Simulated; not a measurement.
# Run report: YbTl₃, single-point calculation

System: YbTl₃ (Pm-3m, 4 atoms in the cell).
Method: DFT PBEsol, scalar-relativistic, plane waves, PAW, no spin polarisation.

It belongs to a series of runs on one base structure; here: volume 25.360 Å³/atom. Figures and captions count atoms from 1; the log counts them from 0 in places.

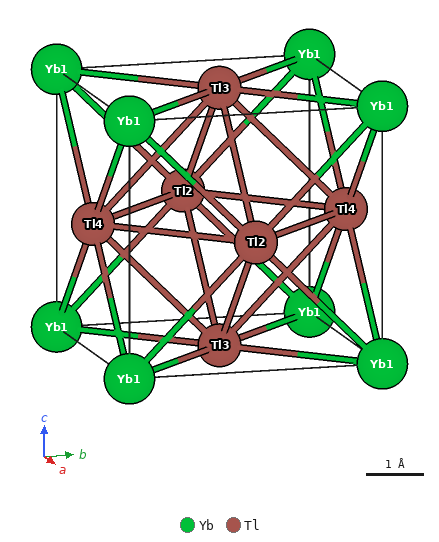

Fig. 1: The structure (ball-and-stick view of the cell of the calculation, seen slightly off an axis; atoms are numbered from 1 in the order of the input). An atom can appear more than once, as a periodic image. Near neighbours in the periodic cell (some may lie outside the picture): Yb has 12 Tl at 3.30 Å; Tl has 8 Tl at 3.30 Å and 4 Yb at 3.30 Å.

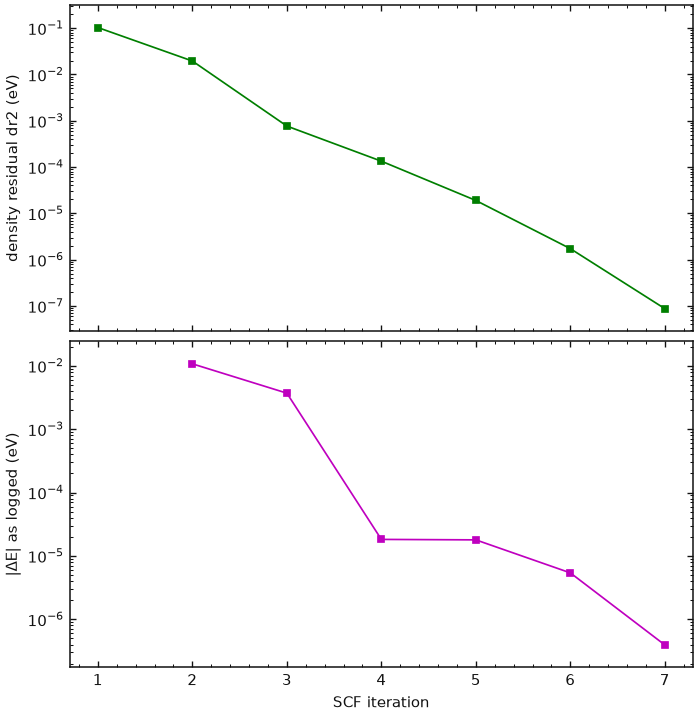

Fig. 2: Convergence of the self-consistent field: density residual dr2 and size of the energy change against the SCF iteration. The residual falls at every step.

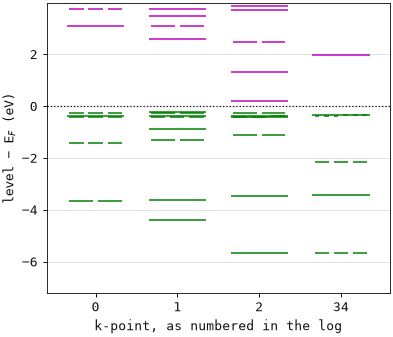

Fig. 3: Kohn–Sham levels near the Fermi level (dotted) at the few k-points that the log prints; levels within 0.02 eV of each other stand side by side. The system is metallic on the full mesh.

The input that produced these results follows, with the program's output.

**Input file**
```yaml
crystal:
  lattice:
    - [4.6637575424, 0.0, 0.0]
    - [0.0, 4.6637575424, 0.0]
    - [0.0, 0.0, 4.6637575424]
  atoms:
    - { symbol: Yb, position: [0.0, 0.0, 0.0] }
    - { symbol: Tl, position: [0.0, 0.5, 0.5] }
    - { symbol: Tl, position: [0.5, 0.5, 0.0] }
    - { symbol: Tl, position: [0.5, 0.0, 0.5] }
basis:
  ecutwfc: 420
  ecutrho_ratio: 4
kpoints:
  mp_grid: { grid: [8, 8, 8] }
hamiltonian:
  xc: pbesol
scf:
  occupations: { method: gaussian, width: 0.05 }
output:
  forces: true
  stress: true
  eigenvalues: true
```

Launched with:
```bash
dft run input.yaml --threads 4 --pin off --max-ram 8192MiB --backend cpu --events-out ev --progress --plain --runs-dir out
```

**What the program printed**
```
Engine: dft, x86_64-unknown-linux-gnu
Pseudopotentials: kind: paw
Pseudopotential: Yb, paw, valence charge 24, recommended cutoff 420 eV (normal), Yb.paw
Pseudopotential: Tl, paw, valence charge 13, recommended cutoff 420 eV (normal), Tl.paw
Functional definition: PBEsol
  exchange = pbesol_x
  correlation = pbesol_c
Crystal: 4 atoms, lattice volume = 101.440 Å³
Basis set: ecut = 420 eV, 1935 PW (Γ), exchange–correlation on 64×64×64 points (8 copies of the dense FFT grid, shifted against one another)
Bands: 38, of which v1, the nominal top of the filled ones, is band 32 counted from 1 (31 counted from 0)
Symmetry: 48 space group operations
Space group: Pm-3m (ITA 221), of the structure as read, at distance tolerance 4.7e-5 Å
k-points: 35 of 512
Non-local potential: Yb, projectors of the file, l = 0: 3, l = 1: 2, l = 2: 2, l = 3: 3
Non-local potential: Tl, projectors of the file, l = 0: 2, l = 1: 2, l = 2: 2, l = 3: 1
PAW form: soft (Blöchl's): semilocal exchange-correlation on the pseudo side does not see the compensation charge
PAW frozen core: Yb, regenerated for the run's functional, and the local potential with it (the file was generated under x = pbe(κ = 0.804, μ = 0.2195149727645171), c = pbe(β = 0.06672455060314922))
PAW frozen core: Tl, regenerated for the run's functional, and the local potential with it (the file was generated under x = pbe(κ = 0.804, μ = 0.2195149727645171), c = pbe(β = 0.06672455060314922))
PAW one-centre angular grid: Yb, 590 points (default); XC on 64 Gauss nodes
PAW one-centre angular grid: Tl, 590 points (default); XC on 64 Gauss nodes
Initial density: superposition of atomic densities (neutral atoms: chi_scale 0, normalization atom), corrected by the library's trained network
Initial wavefunctions: pseudopotential atomic-orbital guess
Functional: x = pbesol(κ = 0.804, μ = 0.12345679012345678), c = pbesol(β = 0.046)
SCF iter   1: F=—  HF=-47564.635867 eV  |F-HF|=—  |Δ(HF+E_count)|=         —  Δρ=8.73e-3  dr2=1.03e-1  ethr=1.77e-3  ⟨swp⟩=7.3  Hψ=5534  notcnv=0  defer=2
preconditioner: auto → Resta (q_TF=auto, 2.520 Å⁻¹)  ε∞=7.1  [insulator: Δε(μ)=0.103 eV  Ē_g=11.696 eV  σ=0.050 eV  W_gap=0.64  n_scr=26 (ndim 8)  ℏωp=28.8 eV  f_vac=0.000  D(μ)=2.12/eV (n_scr^D=18)  ε∞_Penn≈7.1]
SCF iter   2: F=—  HF=-47564.625179 eV  |F-HF|=—  |Δ(HF+E_count)|=   1.07e-2  Δρ=3.27e-3  dr2=1.95e-2  ethr=1.63e-4  ⟨swp⟩=2.3  Hψ=2620  notcnv=0  defer=22
SCF iter   3: F=—  HF=-47564.621494 eV  |F-HF|=—  |Δ(HF+E_count)|=   3.69e-3  Δρ=5.16e-4  dr2=7.68e-4  ethr=3.09e-5  ⟨swp⟩=2.0  Hψ=1573  notcnv=0  defer=7
automatic band count: iteration 3 solves 37 bands in place of 38: the levels show a gap, and the empty bands left out lie too high to hold charge; the band table lists the bands solved (type scf.n_extra_bands for more)
SCF iter   4: F=—  HF=-47564.621512 eV  |F-HF|=—  |Δ(HF+E_count)|=   1.82e-5  Δρ=3.58e-4  dr2=1.34e-4  ethr=1.22e-6  ⟨swp⟩=7.9  Hψ=4276  notcnv=0  defer=60
automatic band count: iteration 4 solves 38 bands in place of 37: the levels no longer show a gap clear of their residuals, so the SCF keeps every band
SCF iter   5: F=—  HF=-47564.621494 eV  |F-HF|=—  |Δ(HF+E_count)|=   1.79e-5  Δρ=1.01e-4  dr2=1.90e-5  ethr=2.13e-7  ⟨swp⟩=2.4  Hψ=2714  notcnv=0  defer=56
SCF iter   6: F=—  HF=-47564.621499 eV  |F-HF|=—  |Δ(HF+E_count)|=   5.40e-6  Δρ=4.01e-5  dr2=1.73e-6  ethr=3.01e-8  ⟨swp⟩=2.0  Hψ=2260  notcnv=0  defer=56
SCF iter   7: F=-47564.621499 eV  HF=-47564.621499 eV  |F-HF|=2.92e-8  |Δ(HF+E_count)|=   3.94e-7  Δρ=8.40e-6  dr2=8.76e-8  ethr=1.59e-10  ⟨swp⟩=10.2  Hψ=8907  notcnv=0
SCF 1 converged in 7 iterations: F = -47564.621499 eV  dr2 = 8.76e-8
  greatest PAW one-centre occupation: 0.996 electrons in one spin orbital (limit 2), on the Yb atom at site 0 (counted from 0), in its partial waves of l = 0
SCF converged after 7 iterations
Free energy (F): -47564.621499 eV
Harris-Foulkes:  -47564.621499 eV  (|F-HF|=2.92e-8)
Internal energy: -47564.618737 eV  (E = F + TS)
E sigma→0 (E₀):  -47564.620118 eV
Entropy (-TS):   -0.002762 eV (-0.691 meV/atom)
Fermi energy:    12.833533 eV
--- Per-component energies (eV) ---
  E_band       = 169.119762
  E_kinetic    = 1364.076675
  E_local      = -8553.082889  (includes V_loc(G=0)·N_el)
  E_nonlocal   = 1507.655677
  E_hartree    = 3596.221809
  E_xc         = -850.880464
  E_vxc        = -633.256101  (∫ρ·V_xc dr)
  E_paw        = -37290.792969  (= ΣΔE_a)
  E_vpaw       = -708.715979  (= ΣTr[D̂ρ^β])
  E_aug_tail   = 0.000105  (compensation charges beyond the density's cutoff)
  E_ewald      = -7339.060668
  E_core_change = 1.243989  (= ΣΔE_core)
  E_smearing   = -0.002762  (= −TS)
  E_closure    = 0.000000  (closes the sum)
  Σ components = -47564.621499   (vs F -47564.621499, Δ=0.00e0)
--- Forces (eV/Å), atoms counted from 1 ---
  atom   1  Yb    -0.00000000     0.00000000    -0.00000000
  atom   2  Tl     0.00000000    -0.00000000    -0.00000000
  atom   3  Tl     0.00000000     0.00000000     0.00000000
  atom   4  Tl     0.00000000    -0.00000000     0.00000000
  max |Σ_I F_I| component: 5.51e-29 eV/Å
--- Stress (GPa, compression-positive) ---
        1.262830       0.000000       0.000000
       -0.000000       1.262830       0.000000
       -0.000000      -0.000000       1.262830
  P = ⅓ Tr σ = 1.2628 GPa (12.628 kbar)
--- Band table (eV; the first three rows and the last of 35) ---
  k-point 0: bands = ["-38.6404", "-11.0091", "-11.0091", "-11.0091", "0.8171", "0.8586", "0.8586", "0.8586", "1.0967", "1.0967", "1.4522", "1.4522", "1.4522", "1.6792", "1.6792", "1.8907", "1.9841", "1.9841", "1.9841", "2.6955", "9.1599", "9.1599", "11.4291", "11.4291", "11.4291", "12.4206", "12.4206", "12.4206", "12.4699", "12.5807", "12.5807", "12.5807", "15.9344", "16.5877", "16.5877", "16.5877", "16.8433", "16.8433"]
  k-point 1: bands = ["-38.6403", "-11.0131", "-11.0093", "-11.0093", "0.8485", "0.8679", "0.8924", "0.8924", "1.1087", "1.1269", "1.4424", "1.4557", "1.4557", "1.6561", "1.6799", "1.8688", "1.9341", "1.9341", "1.9841", "2.8216", "8.4341", "9.2132", "11.5119", "11.5119", "11.9474", "12.4228", "12.4228", "12.4240", "12.4704", "12.5773", "12.5773", "12.6255", "15.4417", "15.9288", "15.9288", "16.3113", "16.5777", "16.9698"]
  k-point 2: bands = ["-38.6403", "-11.0227", "-11.0099", "-11.0099", "0.8920", "0.9337", "0.9903", "0.9903", "1.1385", "1.2096", "1.4171", "1.4626", "1.4626", "1.5868", "1.6802", "1.7997", "1.7997", "1.8080", "1.9842", "3.2000", "7.1709", "9.3601", "11.7205", "11.7205", "12.3958", "12.4279", "12.4279", "12.4376", "12.4717", "12.5610", "12.5610", "13.0169", "14.1424", "15.3129", "15.3129", "16.5538", "16.7061", "17.8859"]
  k-point 34: bands = ["-38.6399", "-11.0245", "-11.0245", "-11.0245", "0.9836", "0.9905", "0.9905", "0.9905", "1.2029", "1.2029", "1.2029", "1.5169", "1.5169", "1.5169", "1.5529", "1.5529", "1.9044", "1.9044", "1.9044", "7.1627", "7.1627", "7.1627", "9.4192", "10.6601", "10.6601", "10.6601", "12.4622", "12.4622", "12.4622", "12.4813", "12.4813", "12.4813", "12.5096", "14.7930", "17.4227", "17.4227", "18.3707", "18.3707"]
```

**Key numbers**

| quantity | value |
| --- | --- |
| outcome | converged |
| space group (tolerance 0.01 Å) | Pm-3m (221) |
| electrons treated | 63 |
| free energy | −47564.6215 eV |
| Fermi energy | 12.834 eV |
| gap on the k-point mesh | none (metallic) |
| pressure | 1.26 GPa |
| largest force (length of the vector) | under 0.001 eV/Å |
| hardware | 4 threads of Intel Xeon @ 2.50GHz (Skylake/Cascade Lake), 32 GiB of memory available, shared host |
| wall time | 2.5 s (CPU time 8.5 s) |
| peak memory | 0.53 GiB |

**Remarks**

Spin–orbit coupling is left out, which matters for Tl.
